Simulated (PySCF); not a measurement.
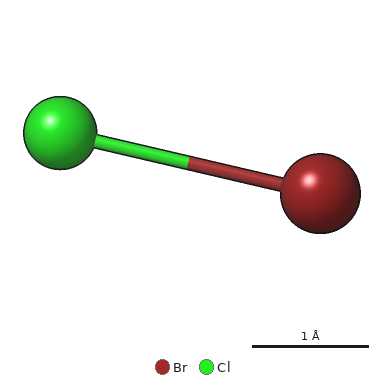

A diatomic species, drawn at its PBE0/3-21G bond length. Charge 0, singlet. Program: PySCF 2.14.0; non-relativistic.

Give the equilibrium distance, the harmonic wavenumber and the dissociation energy to ground-configuration atoms with LC-wPBE/3-21G; M06-L/3-21G; MN15/6-31G(d,p); PBE/3-21G; PBE0/3-21G; SCS-MP2/3-21G.

The species is BrCl.

```json
{"level": "LC-wPBE/3-21G", "r_e (Å)": "2.294", "ω_e (cm⁻¹)": "424", "D_e (eV)": "1.33"}
{"level": "M06-L/3-21G", "r_e (Å)": "2.352", "ω_e (cm⁻¹)": "373", "D_e (eV)": "1.86"}
{"level": "MN15/6-31G(d,p)", "r_e (Å)": "2.146", "ω_e (cm⁻¹)": "448", "D_e (eV)": "2.17"}
{"level": "PBE/3-21G", "r_e (Å)": "2.354", "ω_e (cm⁻¹)": "377", "D_e (eV)": "2.11"}
{"level": "PBE0/3-21G", "r_e (Å)": "2.327", "ω_e (cm⁻¹)": "399", "D_e (eV)": "1.74"}
{"level": "SCS-MP2/3-21G", "r_e (Å)": "2.374", "ω_e (cm⁻¹)": "371", "D_e (eV)": "1.16"}
```
